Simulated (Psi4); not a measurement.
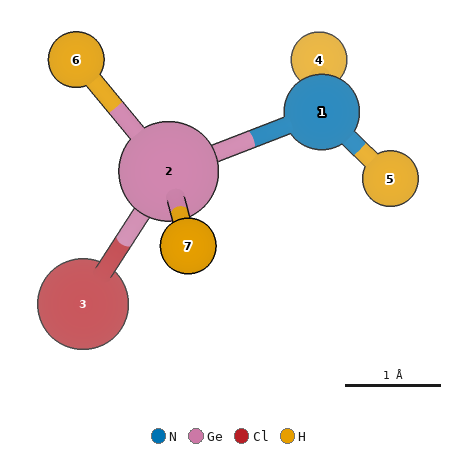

**Figure 1.** The input geometry (ball-and-stick view, seen at a tilt; atoms are numbered from 1 in the order of the input). Sticks mark near contacts. Bond lengths as drawn: Cl–Ge 2.18 Å, Ge–H 1.53 Å, Ge–N 1.82 Å and H–N 1.01 Å.

# Single-point calculation of GeNH$_{4}$Cl (charge +1) (part 1 of 2)

The run: single-point calculation of GeNH$_{4}$Cl, charge +1, multiplicity 2. Method and program: CCSD/cc-pVDZ, UHF (Psi4 1.11).

The geometry is that of the parent species in another charge or spin state. The geometry comes from this level: PBE0-D4/def2-TZVP.

### The program's output
```
=> Loading Basis Set <=

    Name: CC-PVDZ
    Role: ORBITAL
    Keyword: BASIS

         ---------------------------------------------------------
                                   SCF
                              UHF Reference
                        1 Threads,   2098 MiB Core
         ---------------------------------------------------------

  ==> Geometry <==

    Molecular point group: c1
    Full point group: C1

    Geometry (in Angstrom), charge = 1, multiplicity = 2:

       Center              X                  Y                   Z               Mass
    ------------   -----------------  -----------------  -----------------  -----------------
         N           -1.150891237295     1.011112294536    -1.128043286211    14.003074004430
         GE           0.221908762705     0.498912294536    -0.052143286211    73.921177761000
         CL           0.036508762705    -1.558987705464     0.629156713789    34.968852682000
         H           -2.058891237295     1.022412294536    -0.684943286211     1.007825032230
         H           -1.216891237295     0.510312294536    -2.003043286211     1.007825032230
         H            0.201308762705     1.360512294536     1.211856713789     1.007825032230
         H            1.522208762705     0.556912294536    -0.855943286211     1.007825032230

  Running in c1 symmetry.

  Rotational constants: A =      0.42143  B =      0.10883  C =      0.09090 [cm^-1]
  Rotational constants: A =  12634.18347  B =   3262.72475  C =   2725.18800 [MHz]
  Nuclear repulsion =  274.823479780225739

  Charge       = 1
  Multiplicity = 2
  Electrons    = 59
  Nalpha       = 30
  Nbeta        = 29

  ==> Algorithm <==

  SCF Algorithm Type is PK.
  DIIS enabled.
  MOM disabled.
  Fractional occupation disabled.
  Guess Type is SAD.
  Energy threshold   = 1.00e-09
  Density threshold  = 1.00e-08
  Integral threshold = 1.00e-12

  ==> Primary Basis <==

  Basis Set: CC-PVDZ
    Blend: CC-PVDZ
    Number of shells: 37
    Number of basis functions: 79
    Number of Cartesian functions: 83
    Spherical Harmonics?: true
    Max angular momentum: 2

  ==> Integral Setup <==

  Using in-core PK algorithm.
   Calculation information:
      Number of atoms:                   7
      Number of AO shells:              37
      Number of primitives:            182
      Number of atomic orbitals:        83
      Number of basis functions:        79

      Integral cutoff                 1.00e-12
      Number of threads:                 1

  Performing in-core PK
  Using 9988760 doubles for integral storage.
  We computed 244237 shell quartets total.
  Whereas there are 247456 unique shell quartets.

  ==> DiskJK: Disk-Based J/K Matrices <==

    J tasked:                  Yes
    K tasked:                  Yes
    wK tasked:                  No
    Memory [MiB]:             1573
    Schwarz Cutoff:          1E-12

  Minimum eigenvalue in the overlap matrix is 1.3968227886E-02.
  Reciprocal condition number of the overlap matrix is 3.1402093310E-03.
    Using symmetric orthogonalization.

  ==> Pre-Iterations <==

  SCF Guess: Superposition of Atomic Densities via on-the-fly atomic UHF (no occupation information).

   -------------------------
    Irrep   Nso     Nmo
   -------------------------
     A         79      79
   -------------------------
    Total      79      79
   -------------------------

  ==> Iterations <==

                        Total Energy        Delta E     RMS |[F,P]|

   @UHF iter SAD: -2587.20900699892036   -2.58721e+03   0.00000e+00
   @UHF iter   1: -2590.78083332156075   -3.57183e+00   1.35303e-02 DIIS/ADIIS
   @UHF iter   2: -2591.27394877725010   -4.93115e-01   4.61591e-03 DIIS/ADIIS
   @UHF iter   3: -2591.33153282564126   -5.75840e-02   7.99022e-04 DIIS/ADIIS
   @UHF iter   4: -2591.33921245957436   -7.67963e-03   4.13091e-04 DIIS/ADIIS
   @UHF iter   5: -2591.34230625921691   -3.09380e-03   2.18789e-04 DIIS/ADIIS
   @UHF iter   6: -2591.34354234488819   -1.23609e-03   1.29999e-04 DIIS/ADIIS
   @UHF iter   7: -2591.34395142646918   -4.09082e-04   7.14551e-05 DIIS
   @UHF iter   8: -2591.34408472538098   -1.33299e-04   3.67019e-05 DIIS
   @UHF iter   9: -2591.34411687562078   -3.21502e-05   1.66291e-05 DIIS
   @UHF iter  10: -2591.34412343073109   -6.55511e-06   8.31403e-06 DIIS
   @UHF iter  11: -2591.34412516355724   -1.73283e-06   3.50016e-06 DIIS
   @UHF iter  12: -2591.34412545586110   -2.92304e-07   1.54177e-06 DIIS
   @UHF iter  13: -2591.34412550693332   -5.10722e-08   6.58311e-07 DIIS
   @UHF iter  14: -2591.34412551448622   -7.55290e-09   2.62932e-07 DIIS
   @UHF iter  15: -2591.34412551565902   -1.17279e-09   1.24854e-07 DIIS
   @UHF iter  16: -2591.34412551597143   -3.12411e-10   5.81522e-08 DIIS
   @UHF iter  17: -2591.34412551604373   -7.23048e-11   1.63402e-08 DIIS
   @UHF iter  18: -2591.34412551604873   -5.00222e-12   5.71767e-09 DIIS
  Energy and wave function converged.

  ==> Post-Iterations <==

   @Spin Contamination Metric:   1.254667104E-02
   @S^2 Expected:                7.500000000E-01
   @S^2 Observed:                7.625466710E-01
   @S   Expected:                5.000000000E-01
   @S   Observed:                5.000000000E-01

    Orbital Energies [Eh]
    ---------------------

    Alpha Occupied:

       1A   -405.554307     2A   -105.010110     3A    -52.455991
       4A    -46.545210     5A    -46.544941     6A    -46.543981
       7A    -15.968705     8A    -10.736205     9A     -8.204928
      10A     -8.200252    11A     -8.199809    12A     -7.477423
      13A     -5.454930    14A     -5.452063    15A     -5.449056
      16A     -1.928303    17A     -1.922817    18A     -1.917313
      19A     -1.914631    20A     -1.914315    21A     -1.548699
      22A     -1.267931    23A     -1.025594    24A     -1.014856
      25A     -0.915476    26A     -0.825450    27A     -0.711456
      28A     -0.689461    29A     -0.641394    30A     -0.625251

    Alpha Virtual:

      31A     -0.088404    32A     -0.057922    33A     -0.005323
      34A     -0.001624    35A      0.006724    36A      0.014607
      37A      0.207749    38A      0.221234    39A      0.238713
      40A      0.270398    41A      0.284826    42A      0.337329
      43A      0.408405    44A      0.424843    45A      0.462165
      46A      0.531128    47A      0.579582    48A      0.612731
      49A      0.649562    50A      0.653458    51A      0.729018
      52A      0.737363    53A      0.779861    54A      0.801875
      55A      0.823903    56A      0.865448    57A      0.896465
      58A      0.896694    59A      0.912146    60A      0.950828
      61A      1.099512    62A      1.101289    63A      1.338167
      64A      1.371824    65A      1.418253    66A      1.513571
      67A      1.514025    68A      1.627680    69A      1.658240
      70A      1.720571    71A      1.856455    72A      1.928393
      73A      1.952640    74A      2.038802    75A      2.204172
      76A      2.213707    77A      2.386703    78A      2.740846
      79A      2.943587

    Beta Occupied:

       1A   -405.554517     2A   -105.008942     3A    -52.456017
       4A    -46.545254     5A    -46.545079     6A    -46.544015
       7A    -15.933920     8A    -10.735044     9A     -8.200897
      10A     -8.199134    11A     -8.198614    12A     -7.477736
      13A     -5.455167    14A     -5.452606    15A     -5.449026
      16A     -1.927694    17A     -1.921770    18A     -1.917408
      19A     -1.914844    20A     -1.914346    21A     -1.431742
      22A     -1.257444    23A     -0.997698    24A     -0.995410
      25A     -0.812288    26A     -0.712063    27A     -0.683952
      28A     -0.637120    29A     -0.623682

    Beta Virtual:

      30A     -0.257370    31A     -0.073137    32A     -0.028236
      33A     -0.002189    34A      0.005957    35A      0.013327
      36A      0.015543    37A      0.207969    38A      0.221254
      39A      0.240000    40A      0.280148    41A      0.283699
      42A      0.352760    43A      0.411728    44A      0.424509
      45A      0.475210    46A      0.550122    47A      0.596802
      48A      0.631036    49A      0.651830    50A      0.692884
      51A      0.747785    52A      0.763311    53A      0.802791
      54A      0.833990    55A      0.847758    56A      0.876816
      57A      0.900760    58A      0.905416    59A      0.915992
      60A      0.965616    61A      1.124587    62A      1.140333
      63A      1.346494    64A      1.394047    65A      1.418251
      66A      1.512438    67A      1.517688    68A      1.631919
      69A      1.660967    70A      1.734408    71A      1.871397
      72A      1.964528    73A      1.978567    74A      2.043457
      75A      2.262756    76A      2.279293    77A      2.412448
      78A      2.764501    79A      2.963266

    Final Occupation by Irrep:
              A
    DOCC [    29 ]
    SOCC [     1 ]
    NA   [    30 ]
    NB   [    29 ]

  @UHF Final Energy: -2591.34412551604873

   => Energetics <=

    Nuclear Repulsion Energy =            274.8234797802257390
    One-Electron Energy =               -4140.1709203571199396
    Two-Electron Energy =                1274.0033150608460346
    Total Energy =                      -2591.3441255160482797

  UHF NO Occupations:
  HONO-2 :   28  A 1.9980208
  HONO-1 :   29  A 1.9974606
  HONO-0 :   30  A 1.0000000
  LUNO+0 :   31  A 0.0025394
  LUNO+1 :   32  A 0.0019792
  LUNO+2 :   33  A 0.0008631
  LUNO+3 :   34  A 0.0008493

Computation Completed

Properties will be evaluated at   0.000000,   0.000000,   0.000000 [a0]

Properties computed using the SCF density matrix

 Multipole Moments:

 ------------------------------------------------------------------------------------
     Multipole            Electronic (a.u.)      Nuclear  (a.u.)        Total (a.u.)
 ------------------------------------------------------------------------------------

 L = 1.  Multiply by 2.5417464519 to convert [e a0] to [Debye]
 Dipole X            :          1.9431501           -3.5654866           -1.6223365
 Dipole Y            :          1.7531414           -0.0182592            1.7348823
 Dipole Z            :          0.5596283           -2.2701227           -1.7104944
 Magnitude           :                                                    2.9270434

 ------------------------------------------------------------------------------------

	total time  =          9 seconds =       0.15 minutes
 MINTS: Wrapper to libmints.

   Calculation information:
      Number of threads:                 1
      Number of atoms:                   7
      Number of AO shells:              37
      Number of SO shells:              37
      Number of primitives:            182
      Number of atomic orbitals:        83
      Number of basis functions:        79

      Number of irreps:                  1
      Integral cutoff                 1.00e-12
      Number of functions per irrep: [  79 ]

 OEINTS: Overlap, kinetic, potential, dipole, and quadrupole integrals
         stored in file 35.

      Computing two-electron integrals...done
      Computed 4832404 non-zero two-electron integrals.
        Stored in file 33.

	Wfn Parameters:
	--------------------
	Wavefunction         = CCSD
	Number of irreps     = 1
	Number of MOs        = 79
	Number of active MOs = 64
	AO-Basis             = NONE
	Semicanonical        = false
	Reference            = UHF
	Print Level          = 1
```

Cost: the Psi4 run behind this (7 atoms in its input) took 43 s of wall time on one thread of Intel Xeon 6975P-C (Granite Rapids). The host was shared, so the time is rough.
